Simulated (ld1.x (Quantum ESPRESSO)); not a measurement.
# A PAW potential for scandium, from input to tests

Aim: build the potential from the settings below, then test how well it stands in for the atom: other configurations, scattering, ghost states and the plane-wave cutoff that it needs.

Method: ld1.x (Quantum ESPRESSO) 7.5, LDA (PZ), scalar-relativistic.

## Step 1: Starting point

The settings as typed:

| Item | Value |
| --- | --- |
| element | scandium (Sc, Z = 21) |
| type | PAW |
| frozen core | [Ne] |
| valence charge | 11 |
| reference configuration | 3s2 3p6 3d1 4s0.5 4p0 (charge +1.5) |
| partial waves | 3s (bound): rcut 1.45, rcutus 1.90 bohr; 4s (bound): rcut 1.45, rcutus 1.90 bohr; 3p (bound): rcut 1.60, rcutus 2.10 bohr; 4p (bound, empty): rcut 1.60, rcutus 2.10 bohr; 3d (bound): rcut 1.35, rcutus 1.45 bohr; 3d channel at 2.5 Ry: rcut 1.35, rcutus 1.45 bohr |
| local potential | all-electron potential smoothed inside 1.20 bohr (lloc = -1) |
| core correction | Bessel-smoothed model core inside 1.40 bohr |
| augmentation charge | BG, radius 1.45 bohr |

An earlier all-electron run gives the scale for the radii.

All-electron outer shells of the reference configuration (LDA (PZ), scalar-relativistic, ld1.x):

```json
{"shell": "2p", "level (eV)": "-399.22", "outermost node (bohr)": "–", "outermost maximum (bohr)": "0.23"}
{"shell": "3s", "level (eV)": "-65.84", "outermost node (bohr)": "0.42", "outermost maximum (bohr)": "0.92"}
{"shell": "3p", "level (eV)": "-44.67", "outermost node (bohr)": "0.39", "outermost maximum (bohr)": "0.97"}
{"shell": "3d", "level (eV)": "-14.07", "outermost node (bohr)": "–", "outermost maximum (bohr)": "1.08"}
{"shell": "4s", "level (eV)": "-12.98", "outermost node (bohr)": "1.32", "outermost maximum (bohr)": "2.80"}
{"shell": "4p", "level (eV)": "-9.16", "outermost node (bohr)": "1.46", "outermost maximum (bohr)": "3.34"}
{"shell": "4f", "level (eV)": "-2.36", "outermost node (bohr)": "–", "outermost maximum (bohr)": "7.34"}
```

## Step 2: Generating the potential

File Sc.in:

```
 &input
   title='Sc', zed=21., rel=1, dft='PZ', iswitch=3,
   config='[Ar] 3d1 4s0.5 4p0',
   nld=3, rlderiv=2.30, eminld=-7.0, emaxld=5.0, deld=0.02
 /
 &inputp
   pseudotype=3, lpaw=.true., tm=.true., lloc=-1, rcloc=1.20,
   nlcc=.true., new_core_ps=.true., rcore=1.40,
   which_augfun='BG', rmatch_augfun=1.45,
   file_pseudopw='Sc.UPF', file_wfcaegen='ae.wfc', file_wfcncgen='nc.wfc', file_beta='beta', file_chi='chi', file_wfcusgen='us.wfc'
 /
6
3S  1  0   2.00   0.00  1.45  1.90  0.0
4S  2  0   0.50   0.00  1.45  1.90  0.0
3P  2  1   6.00   0.00  1.60  2.10  0.0
4P  3  1   0.00   0.00  1.60  2.10  0.0
3D  3  2   1.00   0.00  1.35  1.45  0.0
3D  3  2   0.00   2.50  1.35  1.45  0.0
 &test
   configts(1)='3s2 3p6 3d1 4s0.5 4p0'
 /
```

Launch:

```bash
ld1.x < Sc.in > Sc.out
```

The output, Sc.out (without the banner and most projector matrices):

```text
     Program LD1 v.7.5
     --------------------------- All-electron run ----------------------------

     Sc
     scalar relativistic calculation

     atomic number is 21.00
     dft =PZ   lsd =0 sic =0 latt =0  beta=0.20 tr2=1.0E-14
     Exchange-correlation= PZ
                           (   1   1   0   0   0   0   0)
     mesh =1173 r(mesh) = 100.03074 a.u. xmin = -7.00 dx = 0.01250
     1 Ry =  13.60569312 eV, c = 137.03599908

     n l     nl                  e(Ry)          e(Ha)          e(eV)
     1 0     1S 1( 2.00)      -323.1385      -161.5692     -4396.5227
     2 0     2S 1( 2.00)       -35.5832       -17.7916      -484.1337
     2 1     2P 1( 6.00)       -29.3422       -14.6711      -399.2216
     3 0     3S 1( 2.00)        -4.8390        -2.4195       -65.8383
     3 1     3P 1( 6.00)        -3.2831        -1.6416       -44.6690
     3 2     3D 1( 1.00)        -1.0344        -0.5172       -14.0744
     4 0     4S 1( 0.50)        -0.9541        -0.4770       -12.9810
     4 1     4P 1( 0.00)        -0.6732        -0.3366        -9.1597

     final scf error:  4.8E-15 reached in  29 iterations

     Etot =   -1523.693397 Ry,    -761.846699 Ha,  -20730.904774 eV

     Ekin =    1534.403985 Ry,     767.201992 Ha,   20876.629741 eV
     Encl =   -3607.535470 Ry,   -1803.767735 Ha,  -49083.020537 eV
     Eh   =     623.121313 Ry,     311.560656 Ha,    8477.997363 eV
     Exc  =     -73.683225 Ry,     -36.841612 Ha,   -1002.511341 eV

     normalization and overlap integrals

     s(1S/1S) =  1.000000  <r> =   0.0732  <r2> =    0.0072  r(max) =   0.0476
     s(2S/2S) =  1.000000  <r> =   0.3446  <r2> =    0.1405  r(max) =   0.2845
     s(2P/2P) =  1.000000  <r> =   0.3082  <r2> =    0.1174  r(max) =   0.2329
     s(3S/3S) =  1.000000  <r> =   1.0762  <r2> =    1.3374  r(max) =   0.9213
     s(3P/3P) =  1.000000  <r> =   1.1669  <r2> =    1.6053  r(max) =   0.9685
     s(3D/3D) =  1.000000  <r> =   1.6311  <r2> =    3.4282  r(max) =   1.0838
     s(4S/4S) =  1.000000  <r> =   3.1908  <r2> =   11.5215  r(max) =   2.8024
     s(4P/4P) =  1.000000  <r> =   3.8118  <r2> =   16.4886  r(max) =   3.3384

     ------------------------ End of All-electron run ------------------------

     --------------------- Generating PAW atomic setup --------------------

      Generating local potential from pseudized AE potential:
      Matching radius rcloc =   1.2000

      Local pseudo, rcloc= 1.198 Estimated cut-off energy=    16.66 Ry

      Computing core charge for nlcc:

       r > 1.41 : true rho core
      Core charge pseudized with two Bessel functions
      Integrated core pseudo-charge :   0.03
      Wfc-us  3S rcutus= 1.879  Estimated cut-off energy=    15.52 Ry
      Wfc-us  4S rcutus= 1.879  Estimated cut-off energy=    32.17 Ry
      Wfc-us  3P rcutus= 2.076  Estimated cut-off energy=    19.79 Ry
      Wfc-us  4P rcutus= 2.076  Estimated cut-off energy=    37.74 Ry
      Wfc-us  3D rcutus= 1.463  Estimated cut-off energy=    52.71 Ry
      Wfc-us  3D rcutus= 1.463  Estimated cut-off energy=    88.64 Ry

     Required augmentation: BG   radius:    1.450000
     Message from routine us2paw:
     WARNING: using Bloechl style augmentation functions is not a good idea, as analytical overlap are not implemented in pwscf: use BESSEL or GAUSS instead.
     Message from routine us2paw:
     WARNING: using Bloechl style augmentation functions is not a good idea, as analytical overlap are not implemented in pwscf: use BESSEL or GAUSS instead.
     Message from routine us2paw:
     WARNING: using Bloechl style augmentation functions is not a good idea, as analytical overlap are not implemented in pwscf: use BESSEL or GAUSS instead.
     Message from routine us2paw:
     WARNING: using Bloechl style augmentation functions is not a good idea, as analytical overlap are not implemented in pwscf: use BESSEL or GAUSS instead.
     [... 1 repeated line left out ...]
     WARNING: using Bloechl style augmentation functions is not a good idea, as analytical overlap are not implemented in pwscf: use BESSEL or GAUSS instead.
     [... 1 repeated line left out ...]
     WARNING: using Bloechl style augmentation functions is not a good idea, as analytical overlap are not implemented in pwscf: use BESSEL or GAUSS instead.
     [... 1 repeated line left out ...]
     WARNING: using Bloechl style augmentation functions is not a good idea, as analytical overlap are not implemented in pwscf: use BESSEL or GAUSS instead.
     [... 1 repeated line left out ...]
     WARNING: using Bloechl style augmentation functions is not a good idea, as analytical overlap are not implemented in pwscf: use BESSEL or GAUSS instead.
     [... 1 repeated line left out ...]
     WARNING: using Bloechl style augmentation functions is not a good idea, as analytical overlap are not implemented in pwscf: use BESSEL or GAUSS instead.
     [... 1 repeated line left out ...]
     WARNING: using Bloechl style augmentation functions is not a good idea, as analytical overlap are not implemented in pwscf: use BESSEL or GAUSS instead.
     [... 1 repeated line left out ...]
     WARNING: using Bloechl style augmentation functions is not a good idea, as analytical overlap are not implemented in pwscf: use BESSEL or GAUSS instead.
     [... 1 repeated line left out ...]
     WARNING: using Bloechl style augmentation functions is not a good idea, as analytical overlap are not implemented in pwscf: use BESSEL or GAUSS instead.
     [... 1 repeated line left out ...]
     WARNING: using Bloechl style augmentation functions is not a good idea, as analytical overlap are not implemented in pwscf: use BESSEL or GAUSS instead.
     [... 1 repeated line left out ...]
     WARNING: using Bloechl style augmentation functions is not a good idea, as analytical overlap are not implemented in pwscf: use BESSEL or GAUSS instead.
     [... 1 repeated line left out ...]
     WARNING: using Bloechl style augmentation functions is not a good idea, as analytical overlap are not implemented in pwscf: use BESSEL or GAUSS instead.
     [... 1 repeated line left out ...]
     WARNING: using Bloechl style augmentation functions is not a good idea, as analytical overlap are not implemented in pwscf: use BESSEL or GAUSS instead.
     [... 1 repeated line left out ...]
     WARNING: using Bloechl style augmentation functions is not a good idea, as analytical overlap are not implemented in pwscf: use BESSEL or GAUSS instead.
     [... 1 repeated line left out ...]
     WARNING: using Bloechl style augmentation functions is not a good idea, as analytical overlap are not implemented in pwscf: use BESSEL or GAUSS instead.
     [... 1 repeated line left out ...]
     WARNING: using Bloechl style augmentation functions is not a good idea, as analytical overlap are not implemented in pwscf: use BESSEL or GAUSS instead.
     [... 1 repeated line left out ...]
     WARNING: using Bloechl style augmentation functions is not a good idea, as analytical overlap are not implemented in pwscf: use BESSEL or GAUSS instead.
     [... 1 repeated line left out ...]
     WARNING: using Bloechl style augmentation functions is not a good idea, as analytical overlap are not implemented in pwscf: use BESSEL or GAUSS instead.
     [... 1 repeated line left out ...]
     WARNING: using Bloechl style augmentation functions is not a good idea, as analytical overlap are not implemented in pwscf: use BESSEL or GAUSS instead.
     [... 1 repeated line left out ...]
     WARNING: using Bloechl style augmentation functions is not a good idea, as analytical overlap are not implemented in pwscf: use BESSEL or GAUSS instead.
     [... 1 repeated line left out ...]
     WARNING: using Bloechl style augmentation functions is not a good idea, as analytical overlap are not implemented in pwscf: use BESSEL or GAUSS instead.
     [... 1 repeated line left out ...]
     WARNING: using Bloechl style augmentation functions is not a good idea, as analytical overlap are not implemented in pwscf: use BESSEL or GAUSS instead.
     Gaussians generated with zeta:    14.387634

     Estimated PAW energy = -152.124829 Ryd

     The PAW screened D coefficients
     5.48721     4.79585     0.00000     0.00000     0.00000     0.00000
     4.79585     3.09849     0.00000     0.00000     0.00000     0.00000
     0.00000     0.00000    -1.08723     1.11047     0.00000     0.00000
     0.00000     0.00000     1.11047     0.82939     0.00000     0.00000
     0.00000     0.00000     0.00000     0.00000    -0.62631    -0.43957
     0.00000     0.00000     0.00000     0.00000    -0.43957    -0.65235

     The PAW descreened D coefficients (US)
     2.20072    -2.98776     0.00000     0.00000     0.00000     0.00000
    -2.98776    -3.28765     0.00000     0.00000     0.00000     0.00000
     0.00000     0.00000    10.60359    -2.93756     0.00000     0.00000
     0.00000     0.00000    -2.93756    -5.92954     0.00000     0.00000
     0.00000     0.00000     0.00000     0.00000     3.05398     2.29594
     0.00000     0.00000     0.00000     0.00000     2.29594     1.31162

     ------------------- End of pseudopotential generation -------------------

     [... the all-electron block is printed once more ...]


     Computing logarithmic derivative in   2.30884
     Computing logarithmic derivative in   2.30884
     Computing the partial wave expansion
     R is outside the sphere for l=    0 j= 0.00
     R is outside the sphere for l=    0 j= 0.00
     R is outside the sphere for l=    1 j= 0.00
     R is outside the sphere for l=    1 j= 0.00
     R is outside the sphere for l=    2 j= 0.00
     R is outside the sphere for l=    2 j= 0.00

     ---------------------- Testing the pseudopotential ----------------------

     Sc
     scalar relativistic calculation

     atomic number is 21.00   valence charge is 11.00
     dft = SLA  PZ   NOGX NOGC   lsd =0 sic =0 latt =0  beta=0.20 tr2=1.0E-14
     mesh =1173 r(mesh) = 100.03074 xmin = -7.00 dx = 0.01250

     n l     nl             e AE (Ry)        e PS (Ry)    De AE-PS (Ry)
     1 0     3S   1( 2.00)       -4.83902       -4.83901       -0.00001
     2 1     3P   1( 6.00)       -3.28311       -3.28310       -0.00001
     3 2     3D   1( 1.00)       -1.03445       -1.03444       -0.00001
     2 0     4S   1( 0.50)       -0.95409       -0.95408       -0.00000
     3 1     4P   1( 0.00)       -0.67323       -0.67322       -0.00000

     eps = 3.1E-15  iter =  8

     Etot =   -1523.693397 Ry,    -761.846699 Ha,  -20730.904774 eV
     Etotps =  -152.124823 Ry,     -76.062412 Ha,   -2069.763660 eV

     Ekin =     111.351077 Ry,      55.675538 Ha,    1515.008576 eV
     Encl =    -254.743410 Ry,    -127.371705 Ha,   -3465.960656 eV
     Ehrt =      64.950765 Ry,      32.475383 Ha,     883.700179 eV
     Ecxc =     -73.683255 Ry,     -36.841628 Ha,   -1002.511759 eV
     (Ecc =      -0.011715 Ry,      -0.005857 Ha,      -0.159389 eV)

     ---------------------- End of pseudopotential test ----------------------
```

Run time: 1.6 s. Hardware: 1 thread, shared host. This counts the later configuration tests of the new file too.

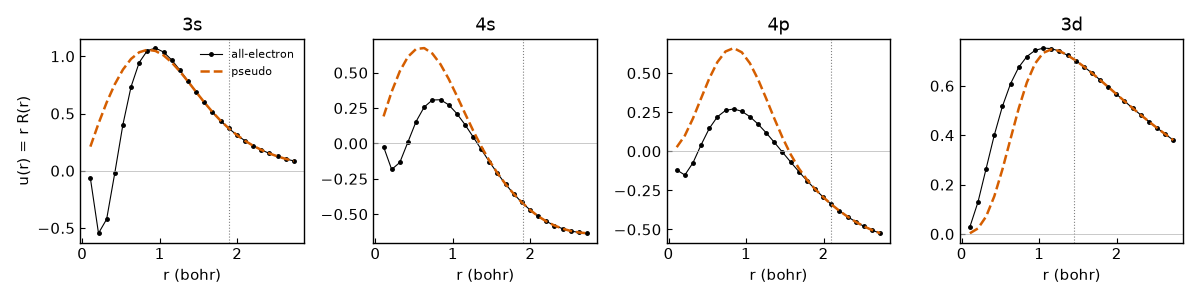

Bound waves of the atom and their pseudo partners (3s, 4s, 4p, 3d), with the matching radii dotted. The curves join 26 sampled radii, too few to resolve the innermost nodes.

## Step 3: Testing the new file in other configurations

File Sc.test.in:

```
 &input
   title='Sc', zed=21., rel=1, dft='PZ', iswitch=2,
   config='[Ar] 3d1 4s0.5 4p0'
 /
 &test
   file_pseudo='Sc.UPF', nconf=10,
   configts(1)='3s2 3p6 3d1 4s0.5 4p0',
   configts(2)='3s2 3p6 3d1 4s2 4p0',
   configts(3)='3s2 3p6 3d1 4s1 4p0',
   configts(4)='3s2 3p6 3d1 4s0 4p0',
   configts(5)='3s2 3p6 3d2 4s1 4p0',
   configts(6)='3s2 3p6 3d1 4s1.5 4p0',
   configts(7)='3s2 3p5 3d1 4s2 4p0',
   configts(8)='3s2 3p6 3d0 4s2 4p0',
   configts(9)='3s2 3p6 3d1 4s0.5 4p0', lsdts(9)=1,
   configts(10)='3s2 3p6 3d1 4s2 4p0', lsdts(10)=1
 /
```

Launch:

```bash
ld1.x < Sc.test.in > Sc.test.out
```

Sc.test.out, the pseudopotential blocks:

```text
     ---------------------- Testing the pseudopotential ----------------------

     Sc
     scalar relativistic calculation

     atomic number is 21.00   valence charge is 11.00
     dft =SLA  PZ   NOGX NOGC   lsd =0 sic =0 latt =0  beta=0.20 tr2=1.0E-14
     mesh =1173 r(mesh) = 100.03074 xmin = -7.00 dx = 0.01250

     n l     nl             e AE (Ry)        e PS (Ry)    De AE-PS (Ry)
     1 0     3S   1( 2.00)       -4.83902       -4.83901       -0.00001
     2 1     3P   1( 6.00)       -3.28311       -3.28310       -0.00001
     3 2     3D   1( 1.00)       -1.03445       -1.03444       -0.00001
     2 0     4S   1( 0.50)       -0.95409       -0.95408       -0.00000
     3 1     4P   1( 0.00)       -0.67323       -0.67322       -0.00000

     eps = 3.1E-15  iter =  8

     Etot =   -1523.693397 Ry,    -761.846699 Ha,  -20730.904774 eV
     Etotps =  -152.124823 Ry,     -76.062412 Ha,   -2069.763660 eV

     Ekin =     111.351077 Ry,      55.675538 Ha,    1515.008576 eV
     Encl =    -254.743410 Ry,    -127.371705 Ha,   -3465.960656 eV
     Ehrt =      64.950765 Ry,      32.475383 Ha,     883.700179 eV
     Ecxc =     -73.683255 Ry,     -36.841628 Ha,   -1002.511759 eV
     (Ecc =      -0.011715 Ry,      -0.005857 Ha,      -0.159389 eV)

     ---------------------- End of pseudopotential test ----------------------

     ---------------------- Testing the pseudopotential ----------------------

     Sc
     [...]
     n l     nl             e AE (Ry)        e PS (Ry)    De AE-PS (Ry)
     1 0     3S   1( 2.00)       -4.02086       -4.01568       -0.00518  !
     2 1     3P   1( 6.00)       -2.46669       -2.45643       -0.01026  !
     3 2     3D   1( 1.00)       -0.25173       -0.24704       -0.00470
     2 0     4S   1( 2.00)       -0.31591       -0.31694        0.00103
     3 1     4P   1( 0.00)       -0.11197       -0.11283        0.00085

     eps = 1.6E-15  iter = 19

     Etot =   -1524.634206 Ry,    -762.317103 Ha,  -20743.705129 eV
     Etotps =  -153.066648 Ry,     -76.533324 Ha,   -2082.577836 eV
     dEtot_ae =      -0.940809 Ry
     dEtot_ps =      -0.941825 Ry,   Delta E=       0.001016 Ry

     [...]
     ---------------------- End of pseudopotential test ----------------------

     ---------------------- Testing the pseudopotential ----------------------

     Sc
     [...]
     n l     nl             e AE (Ry)        e PS (Ry)    De AE-PS (Ry)
     1 0     3S   1( 2.00)       -4.54140       -4.54024       -0.00116
     2 1     3P   1( 6.00)       -2.98653       -2.98382       -0.00271
     3 2     3D   1( 1.00)       -0.75178       -0.75056       -0.00122
     2 0     4S   1( 1.00)       -0.73201       -0.73251        0.00050
     3 1     4P   1( 0.00)       -0.47594       -0.47654        0.00060

     eps = 1.9E-15  iter = 14

     Etot =   -1524.114782 Ry,    -762.057391 Ha,  -20736.638005 eV
     Etotps =  -152.546358 Ry,     -76.273179 Ha,   -2075.498930 eV
     dEtot_ae =      -0.421385 Ry
     dEtot_ps =      -0.421535 Ry,   Delta E=       0.000150 Ry

     [...]
     ---------------------- End of pseudopotential test ----------------------

     ---------------------- Testing the pseudopotential ----------------------

     Sc
     [...]
     n l     nl             e AE (Ry)        e PS (Ry)    De AE-PS (Ry)
     1 0     3S   1( 2.00)       -5.15647       -5.15678        0.00031
     2 1     3P   1( 6.00)       -3.59895       -3.60036        0.00140
     3 2     3D   1( 1.00)       -1.33233       -1.33288        0.00055
     2 0     4S   1( 0.00)       -1.16448       -1.16401       -0.00048
     3 1     4P   1( 0.00)       -0.85389       -0.85330       -0.00060

     eps = 7.0E-16  iter = 15

     Etot =   -1523.162165 Ry,    -761.581083 Ha,  -20723.676996 eV
     Etotps =  -151.593688 Ry,     -75.796844 Ha,   -2062.537192 eV
     dEtot_ae =       0.531232 Ry
     dEtot_ps =       0.531136 Ry,   Delta E=       0.000096 Ry

     [...]
     ---------------------- End of pseudopotential test ----------------------
```

6 tests gave no usable energy difference (3s2 3p6 3d2 4s1 4p0; 3s2 3p6 3d1 4s1.5 4p0; 3s2 3p5 3d1 4s2 4p0; 3s2 3p6 3d0 4s2 4p0); the test run stopped with "negative norm?".

Energies count from the reference configuration 3s2 3p6 3d1 4s0.5 4p0; the error is all-electron less pseudo.

```csv
valence configuration,charge,ΔE all-electron (eV),error AE − PS (meV)
3s2 3p6 3d1 4s2 4p0,0,-12.800,+14
3s2 3p6 3d1 4s1 4p0,+1,-5.733,+2.0
3s2 3p6 3d1 4s0 4p0,+2,7.228,+1.3
```

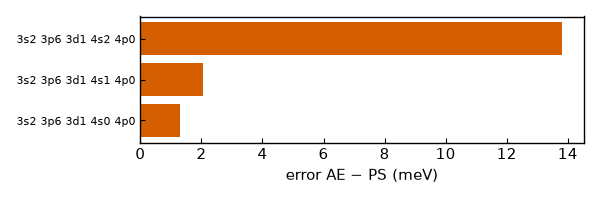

Error of the potential in each test configuration.

## Step 4: Logarithmic derivatives

Taken from the files of the generation run. The phase is arctan(r·u′/u) with u = r·R, unwrapped, with energies in Ry. A pole is an energy at which the radial function vanishes at the test radius. The pseudo phase is shifted by a multiple of π to meet the all-electron one at the reference energy. Levels narrower than the energy grid can be missing from the poles. Left out: p, where the overlap operator is not positive , so their phases aren't trusted. The last column is the largest difference on the grid between −1 and +1 Ry.

| channel | radius (bohr) | reference (Ry) | poles AE | poles PS | window around the reference with phases within 0.05 rad (Ry) | largest difference near zero (rad) |
| --- | --- | --- | --- | --- | --- | --- |
| s | 2.31 | -0.95 | -4.71, 3.61 | -4.71, 3.63 | the whole range | 0.001 |
| d | 2.31 | -1.03 | -0.48 | -0.48 | the whole range | 0.000 |

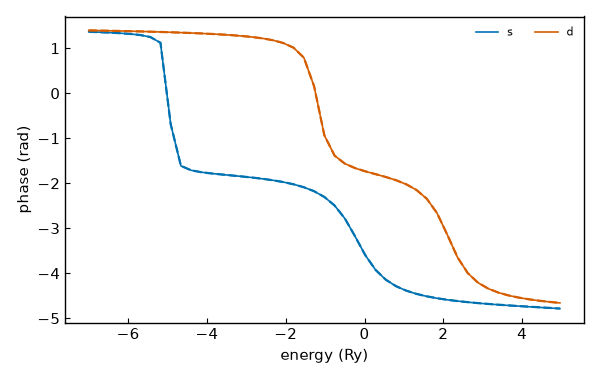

Phases by channel: all-electron solid, pseudo dashed.

## Step 5: Plane-wave convergence, by spherical Bessel functions

A separate test, outside the generator: the pseudo-atom's Hamiltonian at the reference potential is diagonalised in spherical Bessel functions j_l(qr) that vanish at 20 bohr, with q² up to the cutoff.

No cutoffs are read. The overlap operator is not positive in p (lowest eigenvalue -0.958), so the test is not defined there. The ghost test is not conclusive.

## Step 6: What came out

```
                                                quantity                                                value
                                                 cutoffs                                       not determined
                                            bound ghosts                                       not determined
                            largest test error (AE − PS)  +14 meV, for 3s2 3p6 3d1 4s2 4p0 (6 tests unsolved)
largest phase difference near zero energy, channels read                                            0.001 rad
         lowest eigenvalue of the overlap (Bessel basis)                                           -0.958 (p)
```

The overlap operator is not positive definite in p, so a plane-wave run would break down once the basis is large enough. The worst unpolarised test, 3s2 3p6 3d1 4s2 4p0, is off by 14 meV on 12.8 eV; by total energies transferability rates as good where solved. The test run broke off, so later configurations gave nothing; the verdict rests on few tests. No cutoffs are read. Ghosts could not be judged. Near zero energy the phases of the channels with partial waves that could be evaluated agree within 0.001 rad. These are tests on the free atom; a crystal test is still owed.
